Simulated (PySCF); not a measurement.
**C₆H₆O₂Si: density, localisation and related maps**

```xyz
15

C     2.6379    0.0599   -0.5483
C     1.4550    0.1532   -0.7132
C     0.0362    0.3435   -0.9025
C    -0.3544    1.6755   -0.2323
O    -0.2499    2.7866   -0.6629
Si   -1.1465    0.7930    1.3025
C    -0.8630   -0.5841   -0.0519
C    -0.2960   -1.8383    0.4713
O    -0.9447   -2.7707    0.8726
H     3.6735   -0.0503   -0.4230
H    -0.1872    0.3195   -1.9729
H    -2.5276    1.0730    1.6681
H    -0.2430    0.6943    2.4415
H    -1.8054   -0.7980   -0.5596
H     0.8105   -1.8491    0.5188
```

Geometry: GFN2-xTB.

The calculation used PBE0/pcSseg-1, SCF density, gas phase, non-relativistic (PySCF 2.14.0).

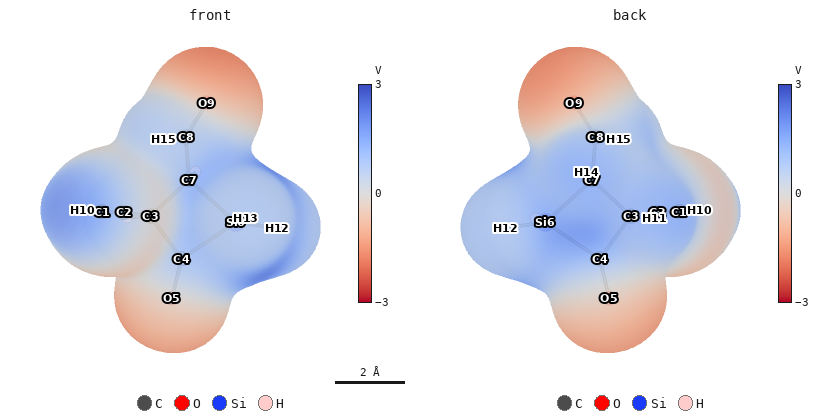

Figure 1. The molecular electrostatic potential painted on the density surface at 0.002 e/bohr³, seen from the front and from behind; the colour scale runs from red (negative) to blue (positive).

Which sites attract a positive test charge, and which a negative one?

Answer. A positive charge is drawn to the negative regions and a negative charge to the positive ones. The most negative region (about −1.7 V) lies over O9, the most positive (about +2.0 V) over Si6. O9 is a likely acceptor of a hydrogen bond.

How polar is the molecule by this calculation?

Answer. Its dipole moment is 0.87 D.

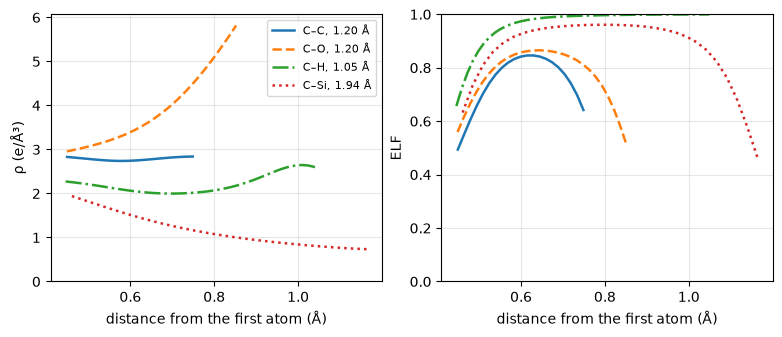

Figure 2. Electron density and electron localisation function along straight lines between neighbouring atoms. The curves leave out the atomic cores.

What can be read from the curves?

Answer. C–C (1.20 Å): the density is about 2.7 e/Å³ at the midpoint; the ELF peaks at about 0.85 between the atoms; a multiple bond.
C–O (1.20 Å): ρ is about 3.4 e/Å³ halfway; the ELF peaks at about 0.85 between the atoms; a multiple bond.
C–H (1.05 Å): ρ is about 2.2 e/Å³ halfway; the ELF climbs to about 1 towards the hydrogen, as it does in any bond to H (an ordinary covalent bond to hydrogen).
C–Si (1.94 Å): ρ at the midpoint is about 0.87 e/Å³; the ELF peaks at about 0.95 between the atoms (a shared electron pair).

Time and hardware: the PBE0/pcSseg-1 NMR shielding run behind this (15 atoms in its input) took 67 s on one thread of Arm Neoverse N1, with a peak memory of 0.89 GiB. The host was shared with other jobs.
